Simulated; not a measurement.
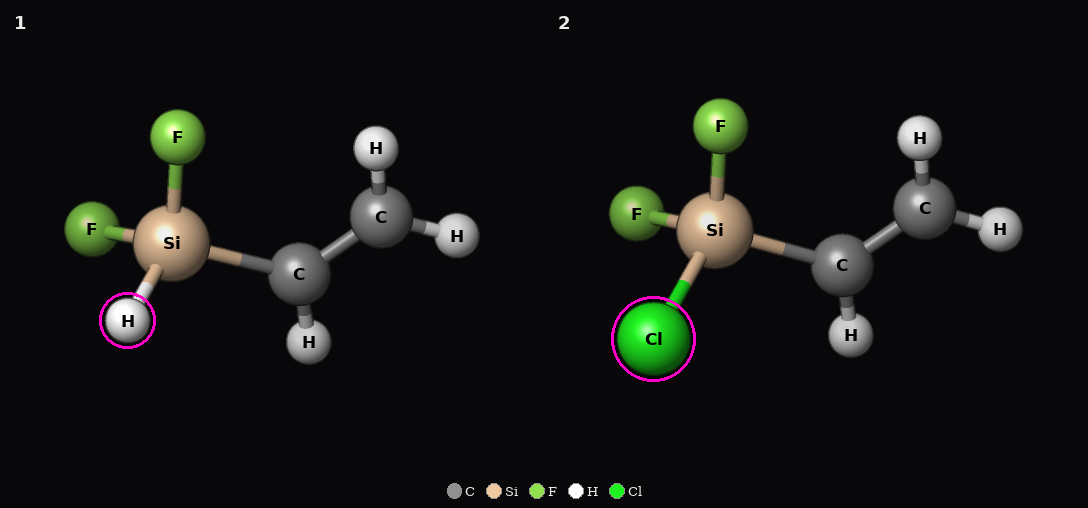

2 molecules with one skeleton, seen from the same side and at one scale; the atom that differs is circled. Charge 0, singlet. Computed geometries: PBE0-D4/def2-TZVP optimisations, one conformation each. Properties computed with an electronic-structure code.

One atom differs, called X below: H in panel 1, Cl in panel 2. Their formulas are C2H4F2Si (`C=C[SiH](F)F`), C2H3ClF2Si (`C=C[Si](F)(F)Cl`).

Question: In which is the dipole moment larger (ωB97M-V/def2-TZVPP)?

Answer: In panel 2 (X = Cl).

Question: In which is the length of X–Si larger (PBE0-D4/def2-TZVP)?

Answer: In panel 2 (X = Cl).

Give the values. With PBE0-D4/def2-TZVP: length of X–Si (Å), angle C–Si–X (°). With PBE0-D4/def2-QZVPP: HOMO energy (Kohn–Sham orbital) (eV), HOMO–LUMO gap (eV). With ωB97M-V/def2-TZVPP: dipole moment (D).

| quantity | 1 (H) | 2 (Cl) | 2 − 1 |
| --- | --- | --- | --- |
| length of X–Si (Å) | 1.476 | 2.027 | +0.551 |
| angle C–Si–X (°) | 115.1 | 112.5 | −2.6 |
| HOMO energy (Kohn–Sham orbital) (eV) | −8.63 | −8.79 | −0.16 |
| HOMO–LUMO gap (eV) | 7.53 | 7.55 | +0.02 |
| dipole moment (D) | 2.15 | 2.40 | +0.25 |

Wall times with 9 atoms in the input: PBE0-D4/def2-QZVPP single point (2 runs), 9 to 12 s each; wB97M-V/def2-TZVPP single point (2 runs), 12 to 19 s each; PBE0-D4/def2-TZVP relaxation (2 runs), 34 to 66 s each. They ran on 2 to 4 threads (processor not recorded). This isn't a like-for-like benchmark. The program was a development build.
